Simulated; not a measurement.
# TlGa (built on the sites of a database entry of NaB): phonon inputs changed

Wanted: the effect of changed and faulty phonon settings on TlGa (built on the sites of a database entry of NaB).

Method: DFT PBEsol, scalar-relativistic, plane waves, PseudoDojo norm-conserving pseudopotentials.

The structure was built from a prototype and need not be the compound's stable phase.

### 1. The starting structure

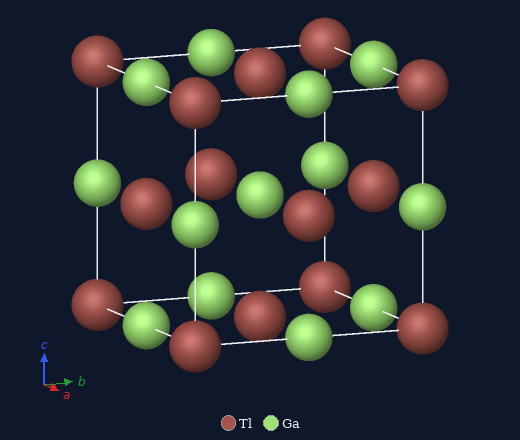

Start, viewed slightly off an axis; thallium brown, gallium green. This picture shows the conventional cell, with its axes. Some periodic images of atoms are drawn too.

### 2. Linear response at the zone centre

The cell comes from relaxations at this level that are not shown. The zone centre is the only wavevector solved here; it holds the modes that light can see, as far as symmetry allows. No field response is asked, since the mesh shows no gap.

Contents of input.yaml:

```yaml
crystal:
  lattice:
    - [0.0, 2.9107075564, 2.9107075564]
    - [2.9107075564, 0.0, 2.9107075564]
    - [2.9107075564, 2.9107075564, 0.0]
  atoms:
    - { symbol: Tl, position: [0.0, 0.0, 0.0] }
    - { symbol: Ga, position: [0.5, 0.5, 0.5] }
kpoints:
  mp_grid: { grid: [12, 12, 12] }
hamiltonian:
  xc: pbesol
  pseudopotentials: { kind: nc, accuracy: standard }
scf:
  occupations: { method: methfessel_paxton, width: 0.15 }
output:
  eigenvalues: true
phonons:
  method: dfpt
```

Started as:

```console
dft run input.yaml --threads 4 --pin off --max-ram 7168MiB --backend cpu --events-out ev --progress --plain --runs-dir out
```

Numbers of over 12 decimals in the logs are rounded to 6 here.

The log of the run:

```text
Engine: dft, aarch64-unknown-linux-gnu
Pseudopotentials: kind: nc
Pseudopotential: Tl, nc, valence charge 13, recommended cutoff 843.552974 eV (normal), Tl.nc.paw (PseudoDojo's, or run here from an input of PseudoDojo's; its table is named by hamiltonian.pseudopotentials.accuracy)
Pseudopotential: Ga, nc, valence charge 13, recommended cutoff 1088.45545 eV (normal), Ga.nc.paw (PseudoDojo's, or run here from an input of PseudoDojo's; its table is named by hamiltonian.pseudopotentials.accuracy)
Functional definition: PBEsol
  exchange = pbesol_x
  correlation = pbesol_c
Crystal: 2 atoms, lattice volume = 49.320 Å³
Basis set: ecut = 1088.45545 eV, 4015 PW (Γ), exchange–correlation on 90×90×90 points (8 copies of the dense FFT grid, shifted against one another)
Bands: 17, of which v1, the nominal top of the filled ones, is band 13 counted from 1 (12 counted from 0)
Symmetry: 48 space group operations
k-points: 163 of 1728 (irreducible under 8 space group operations, time reversal used)
Non-local potential: Tl, projectors of the file, l = 0: 2, l = 1: 2, l = 2: 2
Non-local potential: Ga, projectors of the file, l = 0: 2, l = 1: 2, l = 2: 2
Initial density: superposition of atomic densities (chi_scale 0.1, normalization cell, long waves kept (reshape's long-wave potential 0.00 eV rms))
Initial wavefunctions: pseudopotential atomic-orbital guess
Functional: x = pbesol(κ = 0.804, μ = 0.123457), c = pbesol(β = 0.046)
SCF iter   1: F=—  HF=-3728.792785 eV  |F-HF|=—  |Δ(HF+E_count)|=         —  Δρ=2.25e-2  dr2=2.52e-1  ethr=3.10e-3  ⟨swp⟩=5.8  Hψ=13756  notcnv=0
preconditioner: auto → none  [insulator: Δε(μ)=0.110 eV  Ē_g=14.929 eV  σ=0.150 eV  W_gap=0.53  n_scr=14 (ndim 8)  ℏωp=27.0 eV  f_vac=0.000  D(μ)=0.79/eV (n_scr^D=0)  ε∞_Penn≈4.3]
SCF iter   2: F=—  HF=-3728.692859 eV  |F-HF|=—  |Δ(HF+E_count)|=   9.99e-2  S|Δr|=    0.00e0  Δρ=6.60e-3  dr2=9.48e-3  ethr=9.71e-4  ⟨swp⟩=2.0  Hψ=6800  notcnv=0  defer=38
SCF iter   3: F=—  HF=-3728.692826 eV  |F-HF|=—  |Δ(HF+E_count)|=   3.30e-5  S|Δr|=    0.00e0  Δρ=2.74e-3  dr2=1.47e-3  ethr=3.64e-5  ⟨swp⟩=1.0  Hψ=2795  notcnv=0  defer=41
SCF iter   4: F=—  HF=-3728.692985 eV  |F-HF|=—  |Δ(HF+E_count)|=   1.59e-4  S|Δr|=    0.00e0  Δρ=1.51e-4  dr2=5.76e-6  ethr=5.66e-6  ⟨swp⟩=1.0  Hψ=2728  notcnv=0  defer=41
SCF iter   5: F=—  HF=-3728.692997 eV  |F-HF|=—  |Δ(HF+E_count)|=   1.24e-5  S|Δr|=    0.00e0  Δρ=4.25e-5  dr2=9.40e-7  ethr=2.21e-8  ⟨swp⟩=2.1  Hψ=4874  notcnv=0  defer=41
SCF iter   6: F=—  HF=-3728.692900 eV  |F-HF|=—  |Δ(HF+E_count)|=   9.68e-5  S|Δr|=    0.00e0  Δρ=9.87e-6  dr2=1.52e-8  ethr=3.62e-9  ⟨swp⟩=2.0  Hψ=4033  notcnv=0  defer=41
SCF iter   7: F=—  HF=-3728.692900 eV  |F-HF|=—  |Δ(HF+E_count)|=  3.00e-10  S|Δr|=    0.00e0  Δρ=2.16e-6  dr2=4.85e-10  ethr=5.85e-11  ⟨swp⟩=2.0  Hψ=4880  notcnv=0  defer=41
SCF iter   8: F=-3728.692900 eV  HF=-3728.692900 eV  |F-HF|=3.64e-12  |Δ(HF+E_count)|=  1.85e-10  S|Δr|=    0.00e0  Δρ=2.35e-7  dr2=5.80e-12  ethr=1.00e-12  ⟨swp⟩=7.2  Hψ=17676  notcnv=0
SCF 1 converged in 8 iterations: F = -3728.692900 eV  dr2 = 5.80e-12
DFPT response loops at Γ: preconditioner auto → Kerker (q_TF=auto, 2.452 Å⁻¹) (partly filled bands, converged f_vac=0.000); β = 1.00, the filter's whole step (`scf.mixing.beta` (0.50) is not read by the response loops under this deck's `scf.mixing.preconditioner`; to damp them name `kerker` or `kerker_dos`, under which they read `scf.mixing.beta`, and type it under 1.00, their step now; both keys bind the ground state too); Broyden in place of MSR1
SCF converged after 8 iterations
Stability not checked: this state was not tested for a lower state beside it, because cold or Methfessel-Paxton smearing, or corrected tetrahedra, fill the levels in a way that the test cannot read (fill_not_monotonic; see scf.lower_state_search)
Free energy (F): -3728.692900 eV
Harris-Foulkes:  -3728.692900 eV  (|F-HF|=3.64e-12)
Internal energy: -3728.694142 eV  (E = F + TS)
E sigma→0 (E₀):  -3728.693211 eV
Entropy (-TS):   0.001241 eV (0.621 meV/atom)
Fermi energy:    9.949531 eV
--- Per-component energies (eV) ---
  E_band       = -29.608833
  E_kinetic    = 2554.023163
  E_local      = -2403.354600  (includes V_loc(G=0)·N_el)
  E_nonlocal   = -1319.638013
  E_hartree    = 892.841853
  E_xc         = -1080.402038
  E_vxc        = -646.323111  (∫ρ·V_xc dr)
  E_ewald      = -2372.164506
  E_smearing   = 0.001241  (= −TS)
  E_closure    = -0.000000  (closes the sum)
  Σ components = -3728.692900   (vs F -3728.692900, Δ=0.00e0)
--- Band table (eV; the first three rows and the last of 163) ---
  k-point 0: bands = [... 9 lower, -1.4207, -0.3284, 11.6996, 12.2171, 12.2171, 12.2171, 18.1751, 18.1751]
  k-point 1: bands = [... 9 lower, -1.4286, -0.2313, 10.4600, 12.2377, 12.2377, 13.1980, 17.2663, 17.6692]
  k-point 2: bands = [... 9 lower, -1.4241, 0.0626, 8.8945, 12.3074, 12.3074, 13.9150, 16.5281, 16.7489]
  k-point 162: bands = [... 9 lower, -1.3102, 4.2861, 5.2101, 7.5421, 7.5421, 14.5619, 15.1520, 18.0836]
--- Phonons (Γ-DFPT): 2 representative perturbations + reference, on 163 of 1728 k-points (Σ response iterations 7) ---
  k mesh reduced under 8 symmetry operations, with k and −k counted as one. Each operation leaves every solved perturbation unchanged. A smaller set is not used because it would not reduce the number of displacements times k-points to solve
  ASR residual: 2.294e-4 → 0.000e0 eV/Å²; symmetrization residual: 1.575e-5 eV/Å²
  ASR residual per site (eV/Å²): 2.29e-4 8.12e-5
  Γ frequencies (cm⁻¹): 0.00 0.00 0.00 114.48 114.48 114.48
  non-analytic LO–TO correction: not included (Born effective charges unavailable; polar crystals: no LO–TO splitting at Γ)
```

Run time: 34 s. Hardware: 4 threads of Arm Neoverse V1, shared host; peak memory 1.6 GiB; 2.2 min of CPU time.

Reading the cycles: dr2 is the Hartree energy of the density residual (eV), the measure of convergence; HF is the Harris–Foulkes estimate of the energy, which meets the free energy F at convergence.

Numbers from this step:

* volume per atom: 24.66 Å³
* gap on the k-mesh: 0 eV
* sum-rule residual before enforcement: 2.29e-4 eV/Å²
* point group: m-3m
* highest optical mode at the zone centre (no LO-TO term): 114.5 cm⁻¹
* lowest optical zone-centre mode: 114.5 cm⁻¹

Patterns of degenerate modes are one choice out of their space. Modes at Γ, with each element's share of the kinetic energy:

| mode | frequency (cm⁻¹) | symmetry | Tl % | Ga % |
| --- | --- | --- | --- | --- |
| 1 | 0.0 | acoustic | 75 | 25 |
| 2 | 0.0 | acoustic | 75 | 25 |
| 3 | 0.0 | acoustic | 75 | 25 |
| 4 | 114.5 | T1u | 25 | 75 |
| 5 | 114.5 | T1u | 25 | 75 |
| 6 | 114.5 | T1u | 25 | 75 |

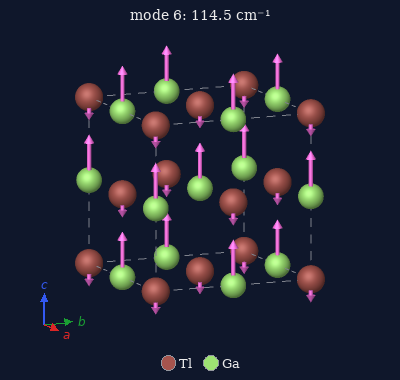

Displacement patterns of mode 6 at Γ; arrows are exaggerated. Some periodic images of atoms are drawn too.

Before it was imposed, the acoustic sum rule was missed by 2.3e-4 eV/Å². Small misses are needed for a sound result but don't prove that mesh and cutoff are converged. The lowest optical mode is real, 114 cm⁻¹.

### 3. Test: fixed occupations

The change under test: fixed occupations. Fixed occupations suit insulators. Against the base run the input also has a 2×2×2 q mesh and a cap on SCF iterations.

input.yaml, the sections that differ from step 2:

```yaml
scf:
  occupations: { method: fixed }
  max_iter: 90
phonons:
  method: dfpt
  qmesh: [2, 2, 2]
  temperatures: { t_max: 1000, t_step: 50 }
  qpath:
    path:
      - [[0.0, 0.0, 0.0], [0.5, 0.0, 0.5], [0.625, 0.25, 0.625]]
      - [[0.375, 0.375, 0.75], [0.0, 0.0, 0.0], [0.5, 0.5, 0.5], [0.5, 0.25, 0.75], [0.5, 0.0, 0.5]]
    npoints: 10
# crystal, kpoints, hamiltonian, output: as in step 2
```

The log of the run:

```text
Engine: dft, aarch64-unknown-linux-gnu
Pseudopotentials: kind: nc
Pseudopotential: Tl, nc, valence charge 13, recommended cutoff 843.552974 eV (normal), Tl.nc.paw (PseudoDojo's, or run here from an input of PseudoDojo's; its table is named by hamiltonian.pseudopotentials.accuracy)
Pseudopotential: Ga, nc, valence charge 13, recommended cutoff 1088.45545 eV (normal), Ga.nc.paw (PseudoDojo's, or run here from an input of PseudoDojo's; its table is named by hamiltonian.pseudopotentials.accuracy)
Functional definition: PBEsol
  exchange = pbesol_x
  correlation = pbesol_c
Crystal: 2 atoms, lattice volume = 49.320 Å³
Basis set: ecut = 1088.45545 eV, 4015 PW (Γ), exchange–correlation on 90×90×90 points (8 copies of the dense FFT grid, shifted against one another)
Bands: 17, of which v1, the nominal top of the filled ones, is band 13 counted from 1 (12 counted from 0)
Symmetry: 48 space group operations
k-points: 72 of 1728
Non-local potential: Tl, projectors of the file, l = 0: 2, l = 1: 2, l = 2: 2
Non-local potential: Ga, projectors of the file, l = 0: 2, l = 1: 2, l = 2: 2
Initial density: superposition of atomic densities (chi_scale 0.1, normalization cell, long waves kept (reshape's long-wave potential 0.00 eV rms))
Initial wavefunctions: pseudopotential atomic-orbital guess
Functional: x = pbesol(κ = 0.804, μ = 0.123457), c = pbesol(β = 0.046)
SCF iter   1: F=—  HF=-3727.379208 eV  |F-HF|=—  |Δ(HF+E_count)|=         —  Δρ=2.21e-2  dr2=2.23e-1  ethr=3.10e-3  ⟨swp⟩=5.0  Hψ=5034  notcnv=0  defer=145
preconditioner: auto → none  [insulator: Δε(μ)=0.000 eV  Ē_g=15.317 eV  n_scr=14 (ndim 8)  ℏωp=27.0 eV  f_vac=0.000  ε∞_Penn≈4.1]
SCF iter   2: F=—  HF=-3727.297762 eV  |F-HF|=—  |Δ(HF+E_count)|=   8.14e-2  Δρ=6.54e-3  dr2=9.85e-3  ethr=8.56e-4  ⟨swp⟩=2.0  Hψ=2887  notcnv=0  defer=138
SCF iter   3: F=—  HF=-3727.298542 eV  |F-HF|=—  |Δ(HF+E_count)|=   7.81e-4  Δρ=2.80e-3  dr2=1.71e-3  ethr=3.79e-5  ⟨swp⟩=2.0  Hψ=1369  notcnv=0  defer=143
SCF iter   4: F=—  HF=-3727.298871 eV  |F-HF|=—  |Δ(HF+E_count)|=   3.29e-4  Δρ=3.45e-4  dr2=8.47e-5  ethr=6.58e-6  ⟨swp⟩=3.0  Hψ=1827  notcnv=0  defer=143
SCF iter   5: F=—  HF=-3727.298834 eV  |F-HF|=—  |Δ(HF+E_count)|=   3.69e-5  Δρ=6.00e-5  dr2=6.78e-7  ethr=3.26e-7  ⟨swp⟩=2.0  Hψ=1812  notcnv=0  defer=134
SCF iter   6: F=—  HF=-3727.298739 eV  |F-HF|=—  |Δ(HF+E_count)|=   9.54e-5  Δρ=2.01e-5  dr2=5.10e-8  ethr=2.61e-9  ⟨swp⟩=2.0  Hψ=2168  notcnv=0  defer=37
SCF iter   7: F=—  HF=-3727.298739 eV  |F-HF|=—  |Δ(HF+E_count)|=   1.19e-9  Δρ=3.08e-6  dr2=1.10e-9  ethr=1.96e-10  ⟨swp⟩=2.0  Hψ=1671  notcnv=0  defer=37
SCF iter   8: F=—  HF=-3727.298739 eV  |F-HF|=—  |Δ(HF+E_count)|=   5.46e-8  Δρ=3.19e-7  dr2=1.60e-11  ethr=4.24e-12  ⟨swp⟩=2.1  Hψ=2161  notcnv=3  defer=37
SCF iter   9: F=-3727.298739 eV  HF=-3727.298739 eV  |F-HF|=9.09e-13  |Δ(HF+E_count)|=  1.82e-12  Δρ=3.72e-8  dr2=5.93e-13  ethr=1.00e-12  ⟨swp⟩=9.6  Hψ=7568  notcnv=0
WARN: a fill by count may have filled part of one level: at k-index 4 the highest filled band, 12.708113 eV, and the lowest empty band, 12.708113 eV, stand 0.000e0 eV apart, within the solve's uncertainty, 3.162e-6 eV. If they are one level, whatever splits it, however little, can move the result. A smearing (`scf.occupations.method` with a `width`) well over the split that the run's distortions make, where the deck  [...]
SCF 1 converged in 9 iterations: F = -3727.298739 eV  dr2 = 5.93e-13
k-points: 163 of 1728 (irreducible under 8 space group operations, time reversal used)
[...]
eigensolver tolerance schedule: the retry pair's looser diagonalisation over-reported the residual by 29027.25 of it (diagonalisation noise at 0.48 of the residual, at the tolerance the schedule requests for it); recorded, not acted on — ethr = c·dr2/N_el stays at c = 1.0e-1
[...]
WARN: a fill by count may have filled part of one level: at k-index 4 the highest filled band, 12.708111 eV, and the lowest empty band, 12.708111 eV, stand 3.553e-15 eV apart, within the solve's uncertainty, 1.000e-5 eV. If they are one level, whatever splits it, however little, can move the result. A smearing (`scf.occupations.method` with a `width`) well over the split that the run's distortions make, where the dec [...]
SCF 2 converged in 3 iterations: F = -3727.298739 eV  dr2 = 7.11e-11
NSCF: frozen V_eff on 163 k-points
NSCF: frozen V_eff on 72 k-points
[...]
Step failed. What follows is not a result of the run: it is the report of the last solve that finished, which converged after 9 SCF iterations.
Free energy (F): -3727.298739 eV
Harris-Foulkes:  -3727.298739 eV  (|F-HF|=9.09e-13)
Internal energy: -3727.298739 eV  (E = F + TS)
E sigma→0 (E₀):  -3727.298739 eV
Fermi energy:    13.454658 eV
--- Per-component energies (eV) ---
  E_band       = -26.482098
  E_kinetic    = 2555.395327
  E_local      = -2405.576465  (includes V_loc(G=0)·N_el)
  E_nonlocal   = -1319.012423
  E_hartree    = 894.637092
  E_xc         = -1080.577765
  E_vxc        = -646.562700  (∫ρ·V_xc dr)
  E_ewald      = -2372.164506
  E_smearing   = -0.000000  (= −TS)
  E_closure    = 0.000000  (closes the sum)
  Σ components = -3727.298739   (vs F -3727.298739, Δ=0.00e0)
--- Band table (eV; the first three rows and the last of 72) ---
  k-point 0: bands = [... 9 lower, -1.3845, -0.3046, 11.7494, 12.2496, 12.2496, 12.2496, 18.1910, 18.1910]
  k-point 1: bands = [... 9 lower, -1.3930, -0.2075, 10.5002, 12.2699, 12.2699, 13.2383, 17.2808, 17.6871]
  k-point 2: bands = [... 9 lower, -1.3937, 0.0865, 8.9311, 12.3390, 12.3390, 13.9523, 16.5501, 16.7686]
  k-point 71: bands = [... 9 lower, -1.2825, 4.3006, 5.2603, 7.5610, 7.5610, 14.6007, 15.1729, 18.1011]
End of that report.
Error: a DFPT response about bands that are each full or empty needs each spin channel's highest filled band to stand apart from its lowest empty one at every k-point that it solves. Channel 0 fills its lowest 13 bands, and at k = (0, 0, 0) (k in fractional coordinates) the highest filled band, 12.249648 eV, and the lowest empty band, 12.249648 eV, cannot be told apart: 1.616e-13 eV apart, within the solve's uncertai [...]
```

Wall time 18 s (4 threads); peak memory 1 GiB.

The run stopped after its SCF cycle had converged; no result of it is taken.

The program's message: “a DFPT response about bands that are each full or empty needs each spin channel's highest filled band to stand apart from its lowest empty one at every k-point that it solves. Channel 0 fills its lowe …”

The fault put into the input: fixed occupations on a metal.

[end of part 1 of 2]

[Logs are printed without paths, hosts, clocks, repeated set-up lines and the standing remarks that a program may print on its own settings, such as how far it seeks lower states.]

[Hosts, paths, dates, database ids (printed as entryN), source tags and the programs' standing remarks are cut or masked in the printed files.]
